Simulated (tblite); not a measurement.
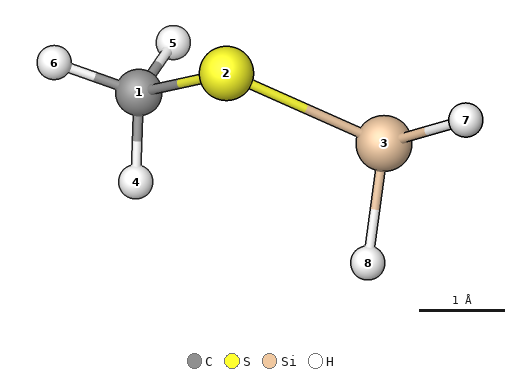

The input geometry (ball-and-stick view, seen at a tilt; atoms are numbered from 1 in the order of the input).

**CH₅SSi: energy and gradient calculation**

System: CH₅SSi, multiplicity 2, SMILES CS[SiH2].
Method: GFN2-xTB, R-SCC (tblite 0.8.0).

The geometry comes from this level: GFN2-xTB.

The input (xtb_job.py)
```python
"""GFN2-xTB energy and gradient"""
import json
import numpy as np
from tblite.interface import Calculator

symbols = ["C", "S", "Si", "H", "H", "H", "H", "H"]
numbers = np.array([6, 16, 14, 1, 1, 1, 1, 1])
positions = np.array([  # bohr
    [-1.634349, 1.907471, -0.553841],
    [0.759311, 1.115562, 1.788305],
    [2.322209, -2.229858, 0.122587],
    [-2.947311, 0.345366, -0.759613],
    [-0.730039, 2.329409, -2.345509],
    [-2.622278, 3.564118, 0.141446],
    [4.487211, -2.874217, 1.668515],
    [0.365246, -4.157870, -0.061889],
])

tb = Calculator("GFN2-xTB", numbers, positions, charge=0, uhf=1)
tb.set("verbosity", 0)
tb.set("accuracy", 0.1)
res = tb.singlepoint()

print(f"total energy: {res.get('energy') * 627.5095:.8f} kcal/mol")
eps = np.atleast_2d(res.get("orbital-energies")) * 27.211386
occ = np.atleast_2d(res.get("orbital-occupations"))
filled = occ.sum(axis=0) if eps.shape[0] == 1 else occ[0]
homo = np.nonzero(filled > 0.5)[0].max()
print(f"HOMO {eps[0, homo]:.4f} eV")
if homo + 1 < eps.shape[1]:
    print(f"LUMO {eps[0, homo + 1]:.4f} eV, gap {eps[0, homo + 1] - eps[0, homo]:.4f} eV")
mu = res.get("dipole") * 2.541746
print(f"Dipole moment: {np.linalg.norm(mu):.4f} D, components " + " ".join(f"{c:.4f}" for c in mu))
q = res.get("charges")
g = res.get("gradient")
print("atom     charge      dE/dx        dE/dy        dE/dz   (Eh/bohr)")
for i, s in enumerate(symbols):
    print(f"{s:<2}{i + 1:<3} {q[i]:9.4f} {g[i, 0]:12.7f} {g[i, 1]:12.7f} {g[i, 2]:12.7f}")
print(f"gradient norm {np.linalg.norm(g):.6f} Eh/bohr")
out = {k: np.asarray(res.get(k)).tolist() for k in ("energy", "gradient", "charges", "dipole", "orbital-energies", "orbital-occupations")}
out.update(symbols=symbols, positions=(positions * 0.529177210903).tolist())
json.dump(out, open("results.json", "w"))
```

Run on 1 thread of Intel Xeon @ 2.70GHz, 189 GiB of memory available, shared host.

Launch command:
```bash
python xtb_job.py
```

The program's output
```
total energy: -6037.93347361 kcal/mol
HOMO -8.2185 eV
LUMO -5.4470 eV, gap 2.7716 eV
Dipole moment: 2.4360 D, components -0.6130 -1.4097 -1.8898
atom     charge      dE/dx        dE/dy        dE/dz   (Eh/bohr)
C 1     -0.0386    0.0001738   -0.0001819    0.0000975
S 2     -0.3511   -0.0003479   -0.0001022   -0.0003843
Si3      0.3773   -0.0001297    0.0000924    0.0000207
H 4      0.0409    0.0002045    0.0002308    0.0000997
H 5      0.0438   -0.0000783   -0.0000725    0.0002805
H 6      0.0568    0.0000600   -0.0000419   -0.0001243
H 7     -0.0660    0.0001259    0.0000153    0.0000206
H 8     -0.0629   -0.0000083    0.0000600   -0.0000104
gradient norm 0.000783 Eh/bohr
```

Results in brief

| quantity | value |
| --- | --- |
| outcome | converged |
| total energy | −9.622059 hartree |
| basis functions | 27 |
| largest force | 0.027 eV/Å |
| dipole moment | 2.44 D |
| peak memory | 0.068 GiB |

Notes

The record of the run, not the program, notes: no spin polarisation.

The tblite run behind this (8 atoms in its input) needed 0.24 s (wall time) on one thread of Intel Xeon at 2.7 GHz. The machine was shared with other jobs.
